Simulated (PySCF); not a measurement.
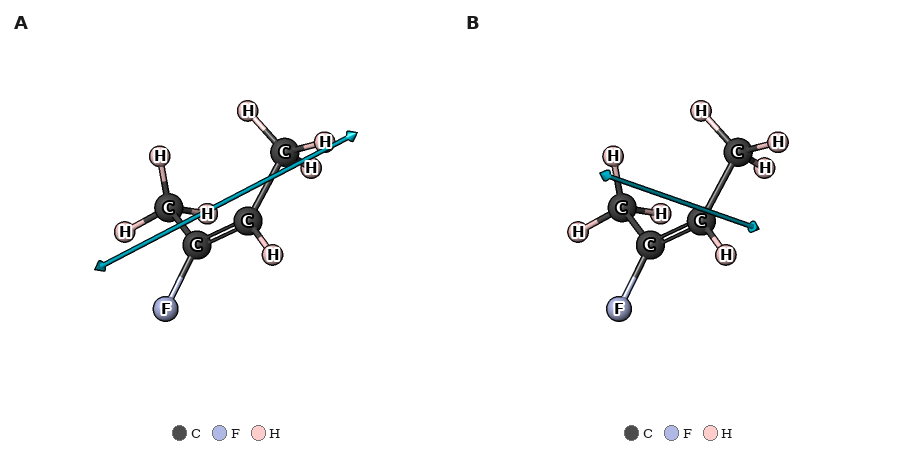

The double arrows show the directions of two transition dipoles from the ground state (lengths mean nothing). Geometry: a frame of a GFN2-xTB molecular-dynamics simulation, not a minimum. Method: TDDFT PBE0/def2-SVPD, vertical, gas phase, core orbitals frozen in the response (PySCF 2.14.0).

**One belongs to singlet state 3 and one to singlet state 4. Which is which?**

A: state 3, 7.34 eV (169 nm), oscillator strength 0.26, mainly HOMO → LUMO+1 (weight 0.73).
B: state 4, 7.65 eV (162 nm), oscillator strength 0.026, mainly HOMO → LUMO+3 (weight 0.98).

Cost: the TDDFT PBE0/def2-SVPD run behind this (12 atoms in its input) took 13 s of wall time on one thread of Intel Xeon Platinum 8488C, with a peak memory of 0.68 GiB. The host was shared with other jobs, which can slow a run.
